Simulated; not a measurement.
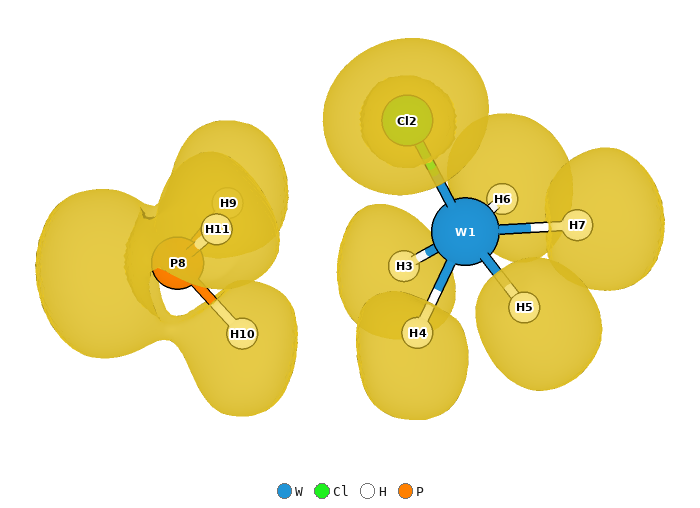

Figure. ClH$_{5}$W···PH$_{3}$. Isosurface of the electron localisation function at 0.75 (yellow), seen at an oblique angle. Only the valence region is drawn (cores and ρ < 0.01 e/Å³ removed).

Core potentials replace the inner electrons of W.

Theory: RKS PBE0-D4/def2-SVP.

Input file:

```
crystal:
  periodic: [false, false, false]
  atoms:
    - { symbol: W, position_ang: [-0.056954, -0.080324, 0.242446] }
    - { symbol: Cl, position_ang: [-0.347343, -0.278035, 2.563311] }
    - { symbol: H, position_ang: [1.424092, 0.238068, -0.463411] }
    - { symbol: H, position_ang: [0.117126, 1.413289, -0.48894] }
    - { symbol: H, position_ang: [-1.404042, 0.529927, -0.530488] }
    - { symbol: H, position_ang: [0.736648, -1.382163, -0.441653] }
    - { symbol: H, position_ang: [-1.032329, -1.19662, -0.530652] }
    - { symbol: P, position_ang: [2.408885, 2.204491, 1.658407] }
    - { symbol: H, position_ang: [2.937995, 0.937102, 1.272789] }
    - { symbol: H, position_ang: [2.203172, 2.638805, 0.316365] }
    - { symbol: H, position_ang: [1.074849, 1.73506, 1.826326] }
basis:
  gaussian: { orbitals: def2-SVP }
hamiltonian:
  xc: pbe0
  dispersion: d4
relax:
  f_tol: 0.03
  max_steps: 50
output:
  orbitals: {}
```

Launched as:

```sh
dft run input.yaml --threads 2 --pin off --max-ram 3072MiB --backend cpu --events-out ev --progress --plain --runs-dir out
```

The fields are those of the run's last geometry, not of the input's.

Q: What do the ELF domains correspond to?

A: The ELF exceeds this value in five regions around hydrogen nuclei, one region wrapped around Cl (its valence shell) and one joined region spread over several atoms (H, P), in which their bonds and any lone pairs are merged.

Values along some short contacts:
P8···W1 (4.31 Å): the ELF dips to about 0 between them; a non-bonded, intermolecular contact. W–Cl (2.24 Å): the ELF peaks at about 0.85 in the valence shell of Cl, 0.8 Å from its nucleus, and is about 0.40 at the midpoint.

A run of the PBE0-D4/def2-SVP relaxation behind this (11 atoms in its input) took 1.7 min on 2 threads of Intel Xeon Platinum 8259CL (Skylake/Cascade Lake), with a peak memory of 0.27 GiB. The host was shared with other jobs. The program was a development build.
